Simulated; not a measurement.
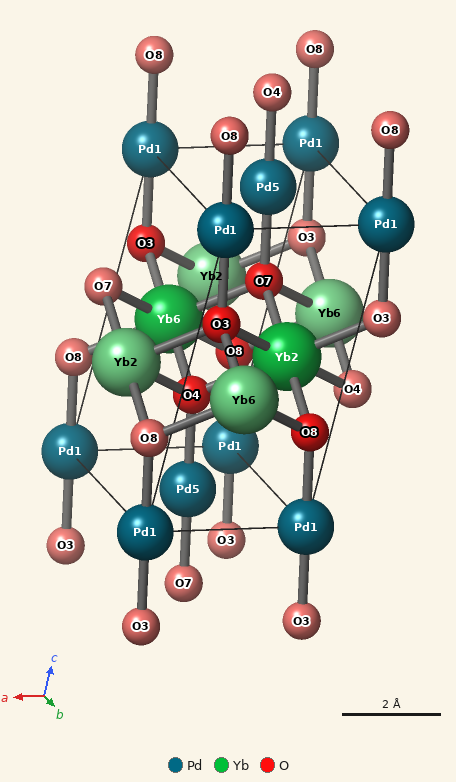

**Figure 1.** The input geometry (ball-and-stick view of the reduced cell, seen at an oblique angle; neighbours outside the cell are drawn fainter; atoms are numbered from 1 in the order of the input). An atom can appear more than once, as a periodic image.

# YbPdO₂: single-point calculation (part 1 of 2)

- system: YbPdO₂ (R-3m, 8 atoms in the cell)
- method: DFT PBE+U, scalar-relativistic, plane waves, PAW, Ueff = 6 eV on Yb f, spin-polarised

The structure was built on a prototype by a generator; it need not be a known phase. It belongs to a series of runs on one base structure; here: coarse mesh, to find the state of the open shells. Figures and captions count atoms from 1; the log counts them from 0 in places.

## Input file
```yaml
crystal:
  lattice:
    - [1.7089185158, 0.9866445651, 6.1170277836]
    - [-1.7089185158, 0.9866445651, 6.1170277836]
    - [0.0, -3.9465782604, 12.2340555672]
  atoms:
    - { symbol: Pd, position: [0.0, 0.0, 0.0], spin: 2.0 }
    - { symbol: Yb, position: [0.5, 0.5, 0.25] }
    - { symbol: O, position: [0.1097376754, 0.1097376754, 0.0548688377] }
    - { symbol: O, position: [0.8902623246, 0.8902623246, 0.4451311623] }
    - { symbol: Pd, position: [0.0, 0.0, 0.5], spin: -2.0 }
    - { symbol: Yb, position: [0.5, 0.5, 0.75] }
    - { symbol: O, position: [0.1097376754, 0.1097376754, 0.5548688377] }
    - { symbol: O, position: [0.8902623246, 0.8902623246, 0.9451311623] }
basis:
  ecutwfc: 420
  ecutrho_ratio: 4
kpoints:
  mp_grid: { grid: [5, 5, 3] }
hamiltonian:
  xc: pbe
  hubbard: { sites: [{ species: Yb, l: f, u_eff: 6.0 }] }
scf:
  occupations: { method: gaussian, width: 0.05 }
output:
  forces: true
  stress: true
  eigenvalues: true
  populations: true
  hubbard: { sites: [{ species: Yb, l: f }] }
  write_density: true
  write_potential: true
  elf: true
  volumetric_format: npy
magnetization:
  spin_polarized: true
```

Hardware: 2 threads of Arm Neoverse V2, 24 GiB of memory available, shared host.

Command:
```bash
dft run input.yaml --threads 2 --pin off --max-ram 2662MiB --backend cpu --events-out ev --progress --plain --runs-dir out
```

## The program's output
```
basis.fft_grid_basis auto: the FFT boxes are laid along the combinations [[1, -1, 0], [0, 1, 0], [-1, -1, 1]] of the cell's own vectors, 3.418, 6.427 and 5.920 Å long. The dense box has 24×45×40 points. Along the cell's own vectors, as sized, it would have 45×45×90, 4.22 times as many. Of the 4 symmetry operations that the crystal satisfies within crystal.symmetry.tolerance (time reversal apart; of a slab, those that keep its plane) the dense box along the cell's own vectors carries 4, and the one as laid loses 2 of those. basis.fft_grid_basis: typed keeps the cell's own vectors: state it where this run's energies or levels are differenced outside the engine with another run's, or held beside a run that keeps those vectors. Those combinations have planes normal to reciprocal vector 3, as the cell's own vectors have. Each planar average written beside output.write_density, output.write_potential has a row for each plane of the box: 40. The volumetric files lie along those combinations, not along the cell's own vectors: a cube or XSF file states them, and fields.json those of NumPy files.
Pd: projections on atomic orbitals take those of the free atom [Ar 3d10] 4s2 4p6 4d10, of charge +0.00 (hamiltonian.pseudopotentials.projection_atoms); the dataset's partial waves leave at most 1.0e-5 of an orbital's norm unspanned inside its sphere
Yb: projections on atomic orbitals take those of the free atom [Kr 4d10] 4f14 5s2 5p6 5d0 6s2, of charge +0.00 (hamiltonian.pseudopotentials.projection_atoms); the dataset's partial waves leave at most 1.5e-4 of an orbital's norm unspanned inside its sphere
O: projections on atomic orbitals take those of the free atom [He] 2s2 2p4, of charge +0.00 (hamiltonian.pseudopotentials.projection_atoms); the dataset's partial waves leave at most 1.9e-8 of an orbital's norm unspanned inside its sphere
Engine: dft, aarch64-unknown-linux-gnu
Pseudopotentials: kind: paw
Pseudopotential: Pd, paw, valence charge 18, recommended cutoff 420 eV (normal), Pd.paw
Pseudopotential: Yb, paw, valence charge 24, recommended cutoff 420 eV (normal), Yb.paw
Pseudopotential: O, paw, valence charge 6, recommended cutoff 420 eV (normal), O.paw
Functional definition: PBE
  parameter kappa = 0.804
  parameter beta = 0.06672455060314922
  exchange = pbe_x(kappa = kappa, mu = beta*pi^2/3)
  correlation = pbe_c(beta = beta)
Crystal: 8 atoms, lattice volume = 123.767 Å³
Basis set: ecut = 420 eV, 2427 PW (Γ), FFT grids on a1−a2, a2, −a1−a2+a3, exchange–correlation on 48×90×80 points (8 copies of the dense FFT grid, shifted against one another)
Bands: 68, of which v1, the nominal top of the filled ones, is band 54 counted from 1 (53 counted from 0)
Symmetry: 4 space group operations
Space group: C2/m (ITA 12), of the structure as read, at distance tolerance 5.0e-5 Å
Magnetic group: BNS 12.63 (UNI 70), of the structure as read, at distance tolerance 5.0e-5 Å
k-points: 24 of 75
Non-local potential: Pd, projectors of the file, l = 0: 2, l = 1: 2, l = 2: 2, l = 3: 1
Non-local potential: Yb, projectors of the file, l = 0: 3, l = 1: 2, l = 2: 2, l = 3: 3
Non-local potential: O, projectors of the file, l = 0: 2, l = 1: 2, l = 2: 1
PAW form: soft (Blöchl's): semilocal exchange-correlation on the pseudo side does not see the compensation charge
PAW one-centre angular grid: Pd, 590 points (default); XC on 64 Gauss nodes
PAW one-centre angular grid: Yb, 590 points (default); XC on 64 Gauss nodes
PAW one-centre angular grid: O, 110 points (default); XC on 64 Gauss nodes
Initial density: superposition of atomic densities (chi_scale 0.1, normalization cell, long waves kept whole (reshape's long-wave potential 1.05 eV rms))
Starting moments: Σ|m| = 4 μB on 2 of 8 sites
Starting magnetic order: antiferromagnet; a translation exchanges its spin sublattices: spin-degenerate at every k-point
Initial wavefunctions: pseudopotential atomic-orbital guess
Functional: x = pbe(κ = 0.804, μ = 0.2195149727645171), c = pbe(β = 0.06672455060314922)
SCF iter   1: F=—  HF=-43811.519117 eV  |F-HF|=—  |Δ(HF+E_count)|=         —  Δρ=1.34e-1 (↑1.34e-1 ↓8.35e-2)  dr2=1.99e1  dr2_m=1.00e1  M=-2.546 μB ∫|m|=3.154 μB  β_m=0.30  ethr=3.10e-3  ⟨swp⟩=5.5  Hψ=13733  notcnv=0  defer=18
preconditioner: auto → Resta (q_TF=auto, 2.667 Å⁻¹)  ε∞=6.9  [insulator: Δε(μ)=0.128 eV  Ē_g=12.924 eV  σ=0.050 eV  W_gap=0.79  n_scr=40 (ndim 8)  ℏωp=31.3 eV  f_vac=0.022  D(μ)=0.84/eV (n_scr^D=4)  ε∞_Penn≈6.9]
spin=Collinear: Resta preconditioning applied to the charge; magnetization (m = ρ↑ − ρ↓) channel mixes plain (no charge-response kernel on spin).
SCF iter   2: F=—  HF=-43808.232373 eV  |F-HF|=—  |Δ(HF+E_count)|=    3.29e0  Δρ=7.25e-2 (↑7.25e-2 ↓5.82e-2)  dr2=4.22e0  dr2_m=4.18e0  M=-2.097 μB ∫|m|=2.662 μB  β_m=0.43  ethr=3.10e-3  ⟨swp⟩=2.9  Hψ=6788  notcnv=0
preconditioner: auto → Kerker (q_TF=auto, 2.667 Å⁻¹)  [metal: Δε(μ)=0.001 eV  Ē_g=11.504 eV  σ=0.050 eV  W_gap=0.01  n_scr=40 (ndim 8)  ℏωp=31.3 eV  f_vac=0.025  D(μ)=22.24/eV (n_scr^D=390)]
spin=Collinear: Kerker preconditioning applied to the charge; magnetization (m = ρ↑ − ρ↓) channel mixes plain (no charge-response kernel on spin).
SCF iter   3: F=—  HF=-43808.111622 eV  |F-HF|=—  |Δ(HF+E_count)|=   1.21e-1  Δρ=3.00e-2 (↑3.00e-2 ↓2.75e-2)  dr2=1.83e0  dr2_m=4.97e-1  M=-1.834 μB ∫|m|=2.074 μB  β_m=0.44  ethr=3.10e-3  ⟨swp⟩=4.3  Hψ=7793  notcnv=0
SCF iter   4: F=—  HF=-43807.905453 eV  |F-HF|=—  |Δ(HF+E_count)|=   2.06e-1  Δρ=4.67e-2 (↑4.67e-2 ↓1.73e-2)  dr2=3.68e0  dr2_m=9.39e-1  M=-2.332 μB ∫|m|=2.480 μB  β_m=0.45  ethr=1.70e-3  ⟨swp⟩=1.3  Hψ=3947  notcnv=0
SCF iter   5: F=—  HF=-43807.206765 eV  |F-HF|=—  |Δ(HF+E_count)|=   6.99e-1  Δρ=1.51e-2 (↑1.51e-2 ↓1.33e-2)  dr2=6.39e-1  dr2_m=1.79e-1  M=-2.357 μB ∫|m|=2.458 μB  β_m=0.57  ethr=1.70e-3  ⟨swp⟩=2.6  Hψ=4613  notcnv=0
SCF iter   6: F=—  HF=-43807.099221 eV  |F-HF|=—  |Δ(HF+E_count)|=   1.08e-1  Δρ=1.37e-2 (↑1.37e-2 ↓3.38e-3)  dr2=3.99e-1  dr2_m=5.32e-2  M=-2.269 μB ∫|m|=2.365 μB  β_m=0.66  ethr=5.92e-4  ⟨swp⟩=3.9  Hψ=6867  notcnv=0  defer=1
SCF iter   7: F=—  HF=-43807.087525 eV  |F-HF|=—  |Δ(HF+E_count)|=   1.17e-2  Δρ=5.67e-3 (↑5.67e-3 ↓3.42e-3)  dr2=9.93e-2  dr2_m=1.02e-2  M=-2.282 μB ∫|m|=2.371 μB  β_m=0.72  ethr=3.69e-4  ⟨swp⟩=2.2  Hψ=4802  notcnv=0
SCF iter   8: F=—  HF=-43807.077116 eV  |F-HF|=—  |Δ(HF+E_count)|=   1.04e-2  Δρ=2.45e-3 (↑2.45e-3 ↓2.13e-3)  dr2=1.56e-2  dr2_m=3.47e-3  M=-2.176 μB ∫|m|=2.268 μB  β_m=0.78  ethr=9.20e-5  ⟨swp⟩=2.4  Hψ=6233  notcnv=0  defer=1
SCF iter   9: F=—  HF=-43807.057464 eV  |F-HF|=—  |Δ(HF+E_count)|=   1.97e-2  Δρ=3.36e-3 (↑2.81e-3 ↓3.36e-3)  dr2=1.40e-2  dr2_m=9.42e-3  M=-1.979 μB ∫|m|=2.065 μB  β_m=0.89  ethr=1.44e-5  ⟨swp⟩=2.5  Hψ=6126  notcnv=0
SCF iter  10: F=—  HF=-43807.052190 eV  |F-HF|=—  |Δ(HF+E_count)|=   5.27e-3  Δρ=2.19e-3 (↑2.19e-3 ↓1.16e-3)  dr2=1.11e-2  dr2_m=1.57e-3  M=-1.877 μB ∫|m|=1.946 μB  β_m=0.86  ethr=1.30e-5  ⟨swp⟩=2.1  Hψ=5151  notcnv=0
SCF iter  11: F=—  HF=-43807.048363 eV  |F-HF|=—  |Δ(HF+E_count)|=   3.83e-3  Δρ=2.89e-3 (↑2.89e-3 ↓1.52e-3)  dr2=7.14e-3  dr2_m=4.47e-3  M=-1.798 μB ∫|m|=1.858 μB  β_m=0.65  ethr=1.02e-5  ⟨swp⟩=2.1  Hψ=5307  notcnv=0
SCF iter  12: F=—  HF=-43807.012967 eV  |F-HF|=—  |Δ(HF+E_count)|=   3.54e-2  Δρ=3.48e-3 (↑3.44e-3 ↓3.48e-3)  dr2=5.25e-4  dr2_m=1.34e-2  M=-1.646 μB ∫|m|=1.719 μB  β_m=0.65  ethr=6.61e-6  ⟨swp⟩=2.0  Hψ=5521  notcnv=0
SCF iter  13: F=—  HF=-43807.010278 eV  |F-HF|=—  |Δ(HF+E_count)|=   2.69e-3  Δρ=3.55e-3 (↑3.55e-3 ↓3.06e-3)  dr2=1.74e-3  dr2_m=1.22e-2  M=-1.622 μB ∫|m|=1.694 μB  β_m=0.82  ethr=4.86e-7  ⟨swp⟩=2.1  Hψ=6242  notcnv=0
SCF iter  14: F=—  HF=-43807.009754 eV  |F-HF|=—  |Δ(HF+E_count)|=   5.24e-4  Δρ=2.64e-3 (↑2.64e-3 ↓2.55e-3)  dr2=1.91e-3  dr2_m=7.32e-3  M=-1.584 μB ∫|m|=1.652 μB  β_m=0.91  ethr=4.86e-7  ⟨swp⟩=2.0  Hψ=5161  notcnv=0
SCF iter  15: F=—  HF=-43807.007460 eV  |F-HF|=—  |Δ(HF+E_count)|=   2.29e-3  Δρ=2.09e-3 (↑1.99e-3 ↓2.09e-3)  dr2=5.04e-4  dr2_m=4.61e-3  M=-1.546 μB ∫|m|=1.612 μB  β_m=0.60  ethr=4.86e-7  ⟨swp⟩=2.3  Hψ=4945  notcnv=0
SCF iter  16: F=—  HF=-43807.003724 eV  |F-HF|=—  |Δ(HF+E_count)|=   3.74e-3  Δρ=1.55e-3 (↑1.55e-3 ↓1.49e-3)  dr2=7.34e-5  dr2_m=2.60e-3  M=-1.505 μB ∫|m|=1.568 μB  β_m=0.34  ethr=4.67e-7  ⟨swp⟩=1.8  Hψ=4616  notcnv=0
SCF iter  17: F=—  HF=-43807.000089 eV  |F-HF|=—  |Δ(HF+E_count)|=   3.64e-3  Δρ=1.23e-3 (↑1.23e-3 ↓1.19e-3)  dr2=6.35e-5  dr2_m=1.63e-3  M=-1.469 μB ∫|m|=1.530 μB  β_m=0.31  ethr=6.79e-8  ⟨swp⟩=2.1  Hψ=5647  notcnv=0
SCF iter  18: F=—  HF=-43806.995591 eV  |F-HF|=—  |Δ(HF+E_count)|=   4.50e-3  Δρ=9.00e-4 (↑9.00e-4 ↓8.53e-4)  dr2=4.46e-5  dr2_m=8.55e-4  M=-1.418 μB ∫|m|=1.478 μB  β_m=0.99  ethr=5.88e-8  ⟨swp⟩=2.1  Hψ=5796  notcnv=0
SCF iter  19: F=—  HF=-43807.079081 eV  |F-HF|=—  |Δ(HF+E_count)|=         —  Δρ=1.06e-1 (↑5.08e-2 ↓1.06e-1)  dr2=6.01e0  dr2_m=6.60e0  M=1.790 μB ∫|m|=2.175 μB  β_m=0.99  ethr=4.13e-8  ⟨swp⟩=3.1  Hψ=7937  notcnv=0
Mixer restart at iter 19: flushing history
SCF iter  20: F=—  HF=-43813.411350 eV  |F-HF|=—  |Δ(HF+E_count)|=    6.33e0  Δρ=2.49e-2 (↑2.49e-2 ↓2.21e-2)  dr2=1.89e0  dr2_m=1.62e-2  M=1.899 μB ∫|m|=2.039 μB  β_m=0.93  ethr=4.13e-8  ⟨swp⟩=12.1  Hψ=21519  notcnv=0
SCF iter  21: F=—  HF=-43814.145803 eV  |F-HF|=—  |Δ(HF+E_count)|=   7.34e-1  Δρ=3.35e-2 (↑2.99e-2 ↓3.35e-2)  dr2=4.57e0  dr2_m=4.04e-3  M=1.826 μB ∫|m|=2.137 μB  β_m=0.67  ethr=4.13e-8  ⟨swp⟩=9.6  Hψ=21810  notcnv=0
SCF iter  22: F=—  HF=-43808.711080 eV  |F-HF|=—  |Δ(HF+E_count)|=    5.43e0  Δρ=5.02e-3 (↑5.02e-3 ↓4.30e-3)  dr2=2.43e-1  dr2_m=1.16e-3  M=1.923 μB ∫|m|=2.105 μB  β_m=0.78  ethr=4.13e-8  ⟨swp⟩=6.4  Hψ=18572  notcnv=0
SCF iter  23: F=—  HF=-43808.683508 eV  |F-HF|=—  |Δ(HF+E_count)|=   2.76e-2  Δρ=3.94e-3 (↑3.68e-3 ↓3.94e-3)  dr2=1.42e-1  dr2_m=5.95e-4  M=1.930 μB ∫|m|=2.081 μB  β_m=0.75  ethr=4.13e-8  ⟨swp⟩=4.9  Hψ=13353  notcnv=0
SCF iter  24: F=—  HF=-43808.665385 eV  |F-HF|=—  |Δ(HF+E_count)|=   1.81e-2  Δρ=1.55e-3 (↑1.55e-3 ↓1.46e-3)  dr2=2.06e-2  dr2_m=3.43e-4  M=1.938 μB ∫|m|=2.062 μB  β_m=0.82  ethr=4.13e-8  ⟨swp⟩=4.5  Hψ=12114  notcnv=0
SCF iter  25: F=—  HF=-43808.667803 eV  |F-HF|=—  |Δ(HF+E_count)|=   2.42e-3  Δρ=8.99e-4 (↑7.70e-4 ↓8.99e-4)  dr2=7.46e-3  dr2_m=8.73e-5  M=1.941 μB ∫|m|=2.039 μB  β_m=0.85  ethr=4.13e-8  ⟨swp⟩=4.0  Hψ=10450  notcnv=0
SCF iter  26: F=—  HF=-43808.668641 eV  |F-HF|=—  |Δ(HF+E_count)|=   8.38e-4  Δρ=4.72e-4 (↑3.79e-4 ↓4.72e-4)  dr2=1.94e-3  dr2_m=1.69e-5  M=1.943 μB ∫|m|=2.034 μB  β_m=0.92  ethr=4.13e-8  ⟨swp⟩=3.0  Hψ=7809  notcnv=0
SCF iter  27: F=—  HF=-43808.670096 eV  |F-HF|=—  |Δ(HF+E_count)|=   1.45e-3  Δρ=2.10e-4 (↑2.10e-4 ↓1.69e-4)  dr2=1.59e-4  dr2_m=1.34e-5  M=1.944 μB ∫|m|=2.031 μB  β_m=0.96  ethr=4.13e-8  ⟨swp⟩=3.1  Hψ=8098  notcnv=0
SCF iter  28: F=—  HF=-43808.670938 eV  |F-HF|=—  |Δ(HF+E_count)|=   8.42e-4  Δρ=1.37e-4 (↑1.33e-4 ↓1.37e-4)  dr2=1.20e-4  dr2_m=5.83e-7  M=1.946 μB ∫|m|=2.030 μB  β_m=0.85  ethr=4.13e-8  ⟨swp⟩=2.0  Hψ=6341  notcnv=0
Initial density: handed on by an earlier stage of this run
Starting moments: Σ|m| = 4 μB on 2 of 8 sites; this step starts from the density that it was given
```

Timing: the PBE+U single point behind this (8 atoms in its input) took 2.4 min on 2 threads of Arm Neoverse V2. The machine was shared, and the program was a development build.
